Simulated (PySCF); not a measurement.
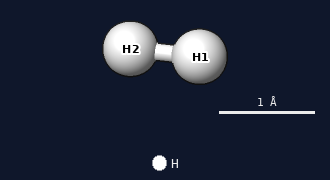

*The starting structure (ball-and-stick view, seen at a tilt; atoms are numbered from 1 in the order of the input).*

## Geometry relaxation, with input and output: H2

The run: geometry relaxation of H2. Method and program: RKS PBE0-D4/def2-TZVP, density fitting (PySCF 2.14.0).

## The input
```python
import json, numpy as np
from pyscf import gto, scf, dft, mp, cc
EV, BOHR = 27.211386245988, 0.529177210903
mol = gto.M(atom="""
H 0.669730 0.722087 -1.928199
H 1.281817 0.587592 -1.522266
""", basis="def2-tzvp", charge=0, spin=0, max_memory=8670, verbose=0)
def mean_field(mol, dm=None):
    mf = dft.RKS(mol, xc="pbe0").density_fit()
    mf.conv_tol = 1e-9; mf.grids.level = 4
    mf.kernel(dm0=dm)
    if not mf.converged: mf = mf.newton().run(mf.mo_coeff, mf.mo_occ)
    assert mf.converged
    return mf
def d4(mol):
    from pyscf.dispersion.dftd4 import DFTD4Dispersion
    real = gto.M(atom=[(mol.atom_pure_symbol(i), mol.atom_coord(i)) for i in range(2)], unit='B', charge=mol.charge, spin=None, basis='def2-svp', verbose=0)
    r = DFTD4Dispersion(real, xc="pbe0", atm=True).get_dispersion(grad=True); return r["energy"], r["gradient"]
def energy_and_gradient(mol, dm=None):
    mf = mean_field(mol, dm); e, g = d4(mol)
    return mf, (mf.e_tot + e) * EV, (mf.nuc_grad_method().kernel()[:2] + g) * EV / BOHR
out = {}
# rational-function steps on a BFGS-updated Hessian; the first Hessian (eV/A^2) comes from GFN2-xTB
H = np.load("h0.npy"); x = mol.atom_coords(unit="A").ravel(); dm = old = None; trust = 0.2; steps = []
for it in range(90):
    mol.set_geom_(x.reshape(-1, 3), unit="A"); mf, e, g = energy_and_gradient(mol, dm); g = g.ravel(); dm = mf.make_rdm1()
    print(f"relax step {it + 1}: E = {e:.6f} eV, largest force component {abs(g).max():.4f} eV/A", flush=True); steps.append([e, x.reshape(-1, 3).tolist(), (-g).reshape(-1, 3).tolist()])
    if abs(g).max() < 0.008: out['converged'] = True; break
    if old is not None:
        s, z = x - old[0], g - old[1]
        if s @ z > 1e-8: H = H + np.outer(z, z) / (s @ z) - np.outer(H @ s, H @ s) / (s @ H @ s)
        trust = max(0.03, trust / 2) if e > old[2] + 1e-4 else min(0.35, trust * 1.3)
    w, V = np.linalg.eigh(H); w = np.maximum(abs(w), 0.08); f = V.T @ g; M = np.diag(np.append(w, 0.0)); M[-1, :-1] = M[:-1, -1] = f
    dx = V @ (-f / (w - np.linalg.eigvalsh(M)[0])); big = np.linalg.norm(dx.reshape(-1, 3), axis=1).max(); dx *= min(1, trust / big)
    old = (x, g, e); x = x + dx
out.update(energy=e, forces=steps[-1][2], positions=steps[-1][1], steps=steps)
out['s2'] = mf.spin_square()[0]; out['nelec'] = mol.nelec
print(f"Total energy {out['energy']:.6f} eV, <S^2> {out['s2']:.4f}")
json.dump(out, open("out.json", "w"), default=float)
```

Run on 4 threads of Arm Neoverse V1, 23 GiB of memory available, shared host.

Launched with:
```bash
OMP_NUM_THREADS=4 python run.py
```

## The program's output
```
relax step 1: E = -31.790792 eV, largest force component 0.0189 eV/A
relax step 2: E = -31.790799 eV, largest force component 0.0023 eV/A
Total energy -31.790799 eV, <S^2> 0.0000
```

## Trajectory as extended XYZ (Å, eV, eV/Å), 2 frames, from step=1 to step=2
```
2
Properties=species:S:1:pos:R:3:forces:R:3 step=1 energy=-31.79079
H     0.6697    0.7221   -1.9282    0.0189  -0.0041   0.0125
H     1.2818    0.5876   -1.5223   -0.0189   0.0041  -0.0125
2
Properties=species:S:1:pos:R:3:forces:R:3 step=2 energy=-31.79080
H     0.6700    0.7220   -1.9280   -0.0024   0.0005  -0.0016
H     1.2815    0.5877   -1.5225    0.0024  -0.0005   0.0016
```

## Results in brief

| quantity | value |
| --- | --- |
| outcome | converged |
| total energy | −31.7908 eV |
| largest force (length of the vector) at the end | 0.003 eV/Å |
| wall time | 1 s (CPU time 1.3 s) |
| peak memory | 0.17 GiB |
